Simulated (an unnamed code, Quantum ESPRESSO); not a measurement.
# Evanescent states of AlP, zinc blende type, lattice constant set to 5.265 Å, part 2 of 3

Aim: how fast states decay in the gap of AlP, zinc blende type, lattice constant set to 5.265 Å.

Quantum ESPRESSO 7.5; plane-wave DFT, LDA, GBRV ultrasoft pseudopotentials; cross-check by the unnamed code with PAW datasets.

So far. Step 2 (Ground state): The run needed 9 iterations to bring the estimated error under 1e-09 Ry.

The structure was built from a prototype and need not be the compound's stable phase.

## 3. Complex bands with pwcond.x

Level of this step: complex band structure by pwcond; plane-wave DFT, LDA, GBRV ultrasoft pseudopotentials (Quantum ESPRESSO).

ikind = 0 solves one period of the crystal for all kz, real and complex, at each energy and k across. ewind and epsproj trim the two-dimensional plane-wave basis; nz1 sets the subslabs.

Input file cbs.in:

```
&inputcond
  outdir = './out'
  prefixl = 'scf'
  band_file = 'cbs'
  ikind = 0
  ewind = 4.0
  epsproj = 1e-05
  nz1 = 7
  energy0 = 4.93
  denergy = -0.17
/
4
  0.00000000 0.00000000 1.00000000
  0.50000000 0.00000000 1.00000000
  0.50000000 0.50000000 1.00000000
  0.25000000 0.00000000 1.00000000
42
```

The run is started by

```sh
$ OMP_NUM_THREADS=1 mpirun -n 2 pwcond.x -in cbs.in > cbs.out
```

Log:

```text
[banner, memory and clock lines left out]
Program PWCOND v.7.5 starts

          URL

     ./out/scf.save/

     IMPORTANT: XC functional enforced from input :
     Exchange-correlation= PZ
                           (   1   1   0   0   0   0   0)
     Any further DFT definition will be discarded
     Please, verify this is what you really want

     Reading collected, re-writing distributed wavefunctions

===== INPUT FILE containing the left lead =====

     GEOMETRY:

     lattice parameter (alat)  =       7.0353  a.u.
     the volume                =     492.4495 (a.u.)^3
     the cross section         =      49.4954 (a.u.)^2
     l of the unit cell        =       1.4142 (alat)
     number of atoms/cell      =            4
     number of atomic types    =            2

     crystal axes: (cart. coord. in units of alat)
               a(1) = (  1.0000  0.0000  0.0000 )
               a(2) = (  0.0000  1.0000  0.0000 )
               a(3) = (  0.0000  0.0000  1.4142 )

   Cartesian axes

     site n.     atom                  positions (alat units)
          1        Al     tau(  1)=(  0.0000  0.0000  1.4142  )
          2        P      tau(  2)=(  0.5000  0.0000  0.3536  )
          3        Al     tau(  3)=(  0.5000  0.5000  0.7071  )
          4        P      tau(  4)=(  0.0000  0.5000  1.0607  )

     nr1s                      =           30
     nr2s                      =           30
     nr3s                      =           45
     nr1sx                     =           30
     nr2sx                     =           30
     nr3sx                     =           45
     nr1                       =           32
     nr2                       =           32
     nr3                       =           45
     nr1x                      =           32
     nr2x                      =           32
     nr3x                      =           45

 _______________________________
  Radii of nonlocal spheres:

     type       ibeta     ang. mom.          radius (alat units)
       Al         1         0                    0.2727
       Al         2         1                    0.2727
       Al         3         2                    0.2727
       P          1         0                    0.2139
       P          2         0                    0.2139
       P          3         1                    0.2139
       P          4         1                    0.2139
       P          5         2                    0.2139
       P          6         2                    0.2139
----- General information -----

----- Complex band structure calculation -----

     nrx                       =           30
     nry                       =           30
     nz1                       =            7

     energy0               =         4.9E+00
     denergy               =        -1.7E-01
     nenergy               =         42
     ecut2d                =         4.0E+01
     ewind                 =         4.0E+00
     epsproj               =         1.0E-05

     number of k_|| points=    4
                       cryst. coord.
        k(    1) = (   0.0000000   0.0000000), wk =   0.2500000
        k(    2) = (   0.5000000   0.0000000), wk =   0.2500000
        k(    3) = (   0.5000000   0.5000000), wk =   0.2500000
        k(    4) = (   0.2500000   0.0000000), wk =   0.2500000
----- Information about left lead -----

     nocros                   =            9
     noins                    =           45
     norb                     =           63
     norbf                    =           63
     nrz                      =           45

      iorb      type   ibeta   ang. mom.   m       position (alat)
        1        1       1        0        1   taunew(   1)=(  0.0000  0.0000  0.0000)
        2        1       2        1        1   taunew(   2)=(  0.0000  0.0000  0.0000)
        3        1       2        1        2   taunew(   3)=(  0.0000  0.0000  0.0000)
        4        1       2        1        3   taunew(   4)=(  0.0000  0.0000  0.0000)
        5        1       3        2        1   taunew(   5)=(  0.0000  0.0000  0.0000)
        6        1       3        2        2   taunew(   6)=(  0.0000  0.0000  0.0000)
        7        1       3        2        3   taunew(   7)=(  0.0000  0.0000  0.0000)
        8        1       3        2        4   taunew(   8)=(  0.0000  0.0000  0.0000)
        9        1       3        2        5   taunew(   9)=(  0.0000  0.0000  0.0000)
       10        2       1        0        1   taunew(  10)=(  0.5000  0.0000  0.3536)
       11        2       2        0        1   taunew(  11)=(  0.5000  0.0000  0.3536)
       12        2       3        1        1   taunew(  12)=(  0.5000  0.0000  0.3536)
       13        2       3        1        2   taunew(  13)=(  0.5000  0.0000  0.3536)
       14        2       3        1        3   taunew(  14)=(  0.5000  0.0000  0.3536)
       15        2       4        1        1   taunew(  15)=(  0.5000  0.0000  0.3536)
       16        2       4        1        2   taunew(  16)=(  0.5000  0.0000  0.3536)
       17        2       4        1        3   taunew(  17)=(  0.5000  0.0000  0.3536)
       18        2       5        2        1   taunew(  18)=(  0.5000  0.0000  0.3536)
       19        2       5        2        2   taunew(  19)=(  0.5000  0.0000  0.3536)
       20        2       5        2        3   taunew(  20)=(  0.5000  0.0000  0.3536)
       21        2       5        2        4   taunew(  21)=(  0.5000  0.0000  0.3536)
       22        2       5        2        5   taunew(  22)=(  0.5000  0.0000  0.3536)
       23        2       6        2        1   taunew(  23)=(  0.5000  0.0000  0.3536)
       24        2       6        2        2   taunew(  24)=(  0.5000  0.0000  0.3536)
       25        2       6        2        3   taunew(  25)=(  0.5000  0.0000  0.3536)
       26        2       6        2        4   taunew(  26)=(  0.5000  0.0000  0.3536)
       27        2       6        2        5   taunew(  27)=(  0.5000  0.0000  0.3536)
       28        1       1        0        1   taunew(  28)=(  0.5000  0.5000  0.7071)
       29        1       2        1        1   taunew(  29)=(  0.5000  0.5000  0.7071)
       30        1       2        1        2   taunew(  30)=(  0.5000  0.5000  0.7071)
       31        1       2        1        3   taunew(  31)=(  0.5000  0.5000  0.7071)
       32        1       3        2        1   taunew(  32)=(  0.5000  0.5000  0.7071)
       33        1       3        2        2   taunew(  33)=(  0.5000  0.5000  0.7071)
       34        1       3        2        3   taunew(  34)=(  0.5000  0.5000  0.7071)
       35        1       3        2        4   taunew(  35)=(  0.5000  0.5000  0.7071)
[...]
44        2       4        1        3   taunew(  44)=(  0.0000  0.5000  1.0607)
       45        2       5        2        1   taunew(  45)=(  0.0000  0.5000  1.0607)
       46        2       5        2        2   taunew(  46)=(  0.0000  0.5000  1.0607)
       47        2       5        2        3   taunew(  47)=(  0.0000  0.5000  1.0607)
       48        2       5        2        4   taunew(  48)=(  0.0000  0.5000  1.0607)
       49        2       5        2        5   taunew(  49)=(  0.0000  0.5000  1.0607)
       50        2       6        2        1   taunew(  50)=(  0.0000  0.5000  1.0607)
       51        2       6        2        2   taunew(  51)=(  0.0000  0.5000  1.0607)
       52        2       6        2        3   taunew(  52)=(  0.0000  0.5000  1.0607)
       53        2       6        2        4   taunew(  53)=(  0.0000  0.5000  1.0607)
       54        2       6        2        5   taunew(  54)=(  0.0000  0.5000  1.0607)
       55        1       1        0        1   taunew(  55)=(  0.0000  0.0000  1.4142)
       56        1       2        1        1   taunew(  56)=(  0.0000  0.0000  1.4142)
       57        1       2        1        2   taunew(  57)=(  0.0000  0.0000  1.4142)
       58        1       2        1        3   taunew(  58)=(  0.0000  0.0000  1.4142)
       59        1       3        2        1   taunew(  59)=(  0.0000  0.0000  1.4142)
       60        1       3        2        2   taunew(  60)=(  0.0000  0.0000  1.4142)
       61        1       3        2        3   taunew(  61)=(  0.0000  0.0000  1.4142)
       62        1       3        2        4   taunew(  62)=(  0.0000  0.0000  1.4142)
       63        1       3        2        5   taunew(  63)=(  0.0000  0.0000  1.4142)
    k slab    z(k)  z(k+1)     crossing(iorb=1,norb)
    1   0.0000 0.0314 0.0314   111111111000000000000000000000000000000000000000000000000000000
    2   0.0314 0.0629 0.0314   111111111000000000000000000000000000000000000000000000000000000
    3   0.0629 0.0943 0.0314   111111111000000000000000000000000000000000000000000000000000000
    4   0.0943 0.1257 0.0314   111111111000000000000000000000000000000000000000000000000000000
    5   0.1257 0.1571 0.0314   111111111111111111111111111000000000000000000000000000000000000
    6   0.1571 0.1886 0.0314   111111111111111111111111111000000000000000000000000000000000000
    7   0.1886 0.2200 0.0314   111111111111111111111111111000000000000000000000000000000000000
    8   0.2200 0.2514 0.0314   111111111111111111111111111000000000000000000000000000000000000
    9   0.2514 0.2828 0.0314   111111111111111111111111111000000000000000000000000000000000000
   10   0.2828 0.3143 0.0314   000000000111111111111111111000000000000000000000000000000000000
   11   0.3143 0.3457 0.0314   000000000111111111111111111000000000000000000000000000000000000
   12   0.3457 0.3771 0.0314   000000000111111111111111111000000000000000000000000000000000000
   13   0.3771 0.4086 0.0314   000000000111111111111111111000000000000000000000000000000000000
   14   0.4086 0.4400 0.0314   000000000111111111111111111111111111000000000000000000000000000
   15   0.4400 0.4714 0.0314   000000000111111111111111111111111111000000000000000000000000000
   16   0.4714 0.5028 0.0314   000000000111111111111111111111111111000000000000000000000000000
   17   0.5028 0.5343 0.0314   000000000111111111111111111111111111000000000000000000000000000
   18   0.5343 0.5657 0.0314   000000000111111111111111111111111111000000000000000000000000000
   19   0.5657 0.5971 0.0314   000000000111111111111111111111111111000000000000000000000000000
   20   0.5971 0.6285 0.0314   000000000000000000000000000111111111000000000000000000000000000
   21   0.6285 0.6600 0.0314   000000000000000000000000000111111111000000000000000000000000000
   22   0.6600 0.6914 0.0314   000000000000000000000000000111111111000000000000000000000000000
   23   0.6914 0.7228 0.0314   000000000000000000000000000111111111000000000000000000000000000
   24   0.7228 0.7542 0.0314   000000000000000000000000000111111111000000000000000000000000000
   25   0.7542 0.7857 0.0314   000000000000000000000000000111111111000000000000000000000000000
   26   0.7857 0.8171 0.0314   000000000000000000000000000111111111000000000000000000000000000
   27   0.8171 0.8485 0.0314   000000000000000000000000000111111111111111111111111111000000000
   28   0.8485 0.8800 0.0314   000000000000000000000000000111111111111111111111111111000000000
   29   0.8800 0.9114 0.0314   000000000000000000000000000111111111111111111111111111000000000
   30   0.9114 0.9428 0.0314   000000000000000000000000000111111111111111111111111111000000000
   31   0.9428 0.9742 0.0314   000000000000000000000000000111111111111111111111111111000000000
   32   0.9742 1.0057 0.0314   000000000000000000000000000111111111111111111111111111000000000
   33   1.0057 1.0371 0.0314   000000000000000000000000000000000000111111111111111111000000000
   34   1.0371 1.0685 0.0314   000000000000000000000000000000000000111111111111111111000000000
   35   1.0685 1.0999 0.0314   000000000000000000000000000000000000111111111111111111000000000
   36   1.0999 1.1314 0.0314   000000000000000000000000000000000000111111111111111111000000000
   37   1.1314 1.1628 0.0314   000000000000000000000000000000000000111111111111111111111111111
   38   1.1628 1.1942 0.0314   000000000000000000000000000000000000111111111111111111111111111
   39   1.1942 1.2257 0.0314   000000000000000000000000000000000000111111111111111111111111111
   40   1.2257 1.2571 0.0314   000000000000000000000000000000000000111111111111111111111111111
   41   1.2571 1.2885 0.0314   000000000000000000000000000000000000111111111111111111111111111
   42   1.2885 1.3199 0.0314   000000000000000000000000000000000000000000000000000000111111111
   43   1.3199 1.3514 0.0314   000000000000000000000000000000000000000000000000000000111111111
   44   1.3514 1.3828 0.0314   000000000000000000000000000000000000000000000000000000111111111
   45   1.3828 1.4142 0.0314   000000000000000000000000000000000000000000000000000000111111111
 ngper, shell number =          161          25
 ngper, n2d =          161         116
---  E-Ef =    4.9300000  k =    0.0000000   0.0000000
---  ie =          1  ik =          1
 Nchannels of the left tip =            4
 Right moving states:
   k1(2pi/a)   k2(2pi/a)   E-Ef (eV)
   0.1499239   0.0000000   4.9300000
   0.1499239   0.0000000   4.9300000
   0.2242880   0.0000000   4.9300000
  -0.3708160  -0.0000000   4.9300000
 Left moving states:
   k1(2pi/a)   k2(2pi/a)   E-Ef (eV)
  -0.1499239   0.0000000   4.9300000
  -0.1499239   0.0000000   4.9300000
  -0.2242880   0.0000000   4.9300000
   0.3708160   0.0000000   4.9300000

---  E-Ef =    4.7600000  k =    0.0000000   0.0000000
---  ie =          2  ik =          1
 Nchannels of the left tip =            4
 Right moving states:
   k1(2pi/a)   k2(2pi/a)   E-Ef (eV)
   0.1052749   0.0000000   4.7600000
   0.1052749   0.0000000   4.7600000
   0.1931042   0.0000000   4.7600000
  -0.3981567  -0.0000000   4.7600000
 Left moving states:
   k1(2pi/a)   k2(2pi/a)   E-Ef (eV)
  -0.1052749   0.0000000   4.7600000
  -0.1052749   0.0000000   4.7600000
  -0.1931042   0.0000000   4.7600000
   0.3981567   0.0000000   4.7600000
[... further energies and points left out ...]
---  E-Ef =   -1.8700000  k =    0.2500000   0.0000000
---  ie =         41  ik =          4
 Nchannels of the left tip =            2
 Right moving states:
   k1(2pi/a)   k2(2pi/a)   E-Ef (eV)
   0.1652664   0.0000000  -1.8700000
   0.4203405   0.0000000  -1.8700000
 Left moving states:
   k1(2pi/a)   k2(2pi/a)   E-Ef (eV)
  -0.1652664   0.0000000  -1.8700000
  -0.4203405  -0.0000000  -1.8700000

---  E-Ef =   -2.0400000  k =    0.2500000   0.0000000
---  ie =         42  ik =          4
 Nchannels of the left tip =            1
 Right moving states:
   k1(2pi/a)   k2(2pi/a)   E-Ef (eV)
   0.3955284   0.0000000  -2.0400000
 Left moving states:
   k1(2pi/a)   k2(2pi/a)   E-Ef (eV)
  -0.3955284  -0.0000000  -2.0400000

Note: The following floating-point exceptions are signalling: IEEE_UNDERFLOW_FLAG IEEE_DENORMAL
Note: The following floating-point exceptions are signalling: IEEE_UNDERFLOW_FLAG IEEE_DENORMAL
```

This step gave:

- peak of the smallest κ at the zone centre: 0.197 Å⁻¹
- energy of the peak at the zone centre: 0.85 eV
- peak of the smallest κ at (1/2, 0): 0.243 Å⁻¹
- peak of the smallest κ at (1/4, 0): 0.263 Å⁻¹

K across = (0, 0) in the cell's reciprocal vectors; values within 0.0025 1/Å of each other count once, columns are sorted by size at each energy, a dash where no further value was kept. Im kz of the slowest decaying states against energy, zero at the highest filled level of the SCF mesh:

```csv
energy (eV),decay 1 (Å⁻¹),decay 2 (Å⁻¹),decay 3 (Å⁻¹)
-2.04,0.756,1.08,1.74
-1.70,0.714,1.03,1.71
-1.19,0.647,0.964,1.67
-0.85,0.6,0.914,1.64
-0.34,0.522,0.834,1.60
0.00,0.009,0.464,0.775
0.34,0.136,0.198,0.396
0.85,0.197,0.26,0.284
1.19,0.07,0.219,0.315
1.70,0.235,0.338,0.372
2.04,0.232,0.237,0.342
2.55,0.227,0.335,1.33
2.89,0.211,0.321,1.29
3.23,0.186,0.3,1.26
3.74,0.119,0.251,1.2
4.08,0.201,1.16,1.33
4.59,0.022,1.10,1.28
4.93,0.186,1.05,1.25
```

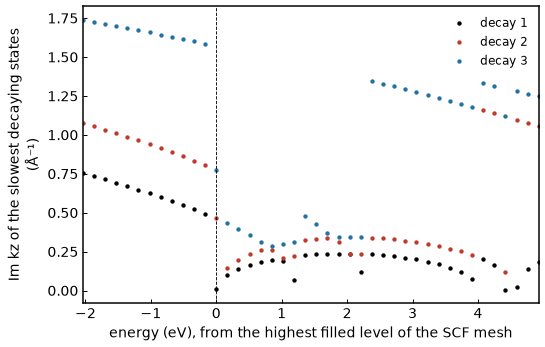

Im kz of the slowest decaying states, plotted against energy.

K across = (0, 0) in the cell's reciprocal vectors. The Re kz of states that move upwards by energy, zero at the highest filled level of the SCF mesh:

```csv
energy (eV),channel 1 (Å⁻¹),channel 2 (Å⁻¹),channel 3 (Å⁻¹),channel 4 (Å⁻¹)
-2.04,-0.448,0.358,0.358,-
-1.02,-0.447,-0.447,-0.282,-
0.00,-,-,-,-
1.02,-,-,-,-
2.04,0.417,-,-,-
3.06,-0.513,0.411,-,-
4.08,-0.587,-0.253,0.0615,-
```

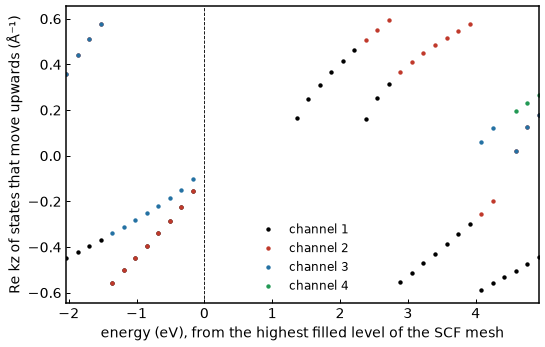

Re kz of states that move upwards, plotted against energy.

K across = (1/2, 0) in the cell's reciprocal vectors; values within 0.0025 1/Å of each other count once, columns are sorted by size at each energy, a dash where no further value was kept. The Im kz of the slowest decaying states by energy, zero at the highest filled level of the SCF mesh:

```csv
energy (eV),decay 1 (Å⁻¹),decay 2 (Å⁻¹),decay 3 (Å⁻¹)
-2.04,0.833,1.22,2.03
-1.70,0.735,1.18,2.01
-1.19,0.496,1.12,1.97
-0.85,1.08,1.95,-
-0.34,0.163,0.536,1.02
0.00,0.2,0.592,0.976
0.34,0.223,0.617,0.932
0.85,0.241,0.626,0.862
1.19,0.243,0.62,0.812
1.70,0.233,0.598,0.732
2.04,0.216,0.577,0.674
2.55,0.167,0.534,0.575
2.89,0.1,0.498,1.66
3.23,0.402,0.458,1.63
3.74,0.034,0.38,1.58
4.08,0.142,0.312,1.55
4.59,0.075,0.15,1.50
4.93,0.176,1.47,2.23
```

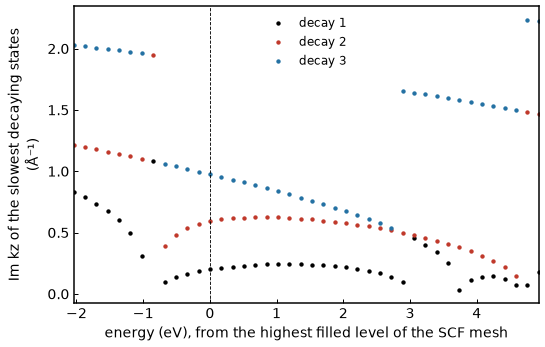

Im kz of the slowest decaying states against energy.

K across = (1/2, 1/2) in the cell's reciprocal vectors; values within 0.0025 1/Å of each other count once, columns are sorted by size at each energy, a dash where no further value was kept. Table of Im kz of the slowest decaying states by energy, zero at the highest filled level of the SCF mesh:

```csv
energy (eV),decay 1 (Å⁻¹),decay 2 (Å⁻¹),decay 3 (Å⁻¹)
-2.040,0.173,0.179,2.08
-1.530,0.242,0.247,2.05
-1.020,0.262,0.281,2.01
-0.510,0.258,0.293,1.98
0.000,0.235,0.291,1.94
0.510,0.191,0.276,1.90
1.020,0.106,0.247,1.86
1.530,0.199,1.82,1.99
2.040,0.115,1.78,1.95
2.550,1.74,1.92,2.01
3.060,1.69,1.89,1.96
3.570,1.65,1.85,1.92
4.080,1.60,1.82,1.87
4.420,0.061,1.57,1.79
```

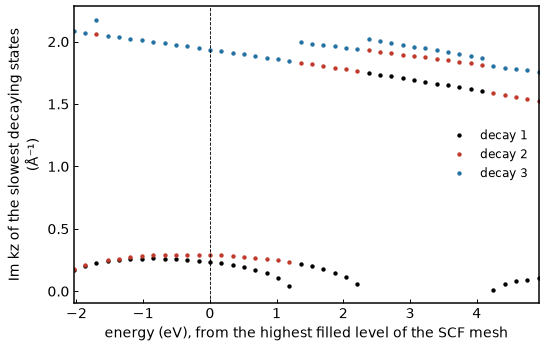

Im kz of the slowest decaying states, plotted against energy.

K across = (1/4, 0) in the cell's reciprocal vectors; values within 0.0025 1/Å of each other count once, columns are sorted by size at each energy, a dash where no further value was kept. The Im kz of the slowest decaying states by energy, zero at the highest filled level of the SCF mesh:

```csv
energy (eV),decay 1 (Å⁻¹),decay 2 (Å⁻¹),decay 3 (Å⁻¹)
-2.040,0.089,0.181,0.968
-1.530,0.099,0.903,1.32
-1.020,0.834,1.26,1.38
-0.510,0.76,1.2,1.32
0.000,0.175,0.182,0.682
0.510,0.229,0.354,0.595
1.020,0.256,0.442,0.496
1.530,0.263,0.373,0.502
2.040,0.179,0.255,0.554
2.550,0.23,0.64,0.92
3.060,0.178,0.594,0.83
3.570,0.536,0.728,0.953
4.080,0.118,0.462,0.606
4.420,0.117,0.399,0.507
```

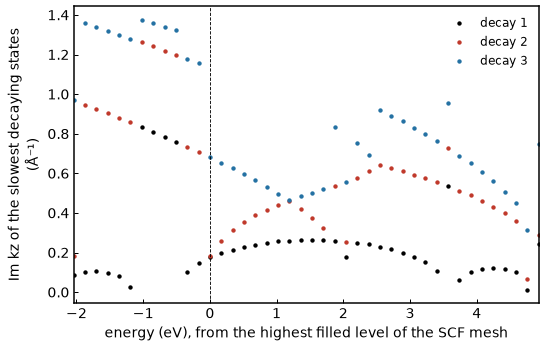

Im kz of the slowest decaying states against energy.

(Continued in part 3 of 3.)

[Logs are printed without paths, hosts, clocks, repeated set-up lines and the standing remarks that a program may print on its own settings, such as how far it seeks lower states.]

[Hosts, paths, dates, database ids (printed as entryN), source tags and the programs' standing remarks are cut or masked in the printed files.]

[Maps of the electrostatic potential energy from the unnamed code leave out the sawtooth potential of an applied field or a dipole correction, so their vacuum need not be flat; planar profiles and work functions include it.]
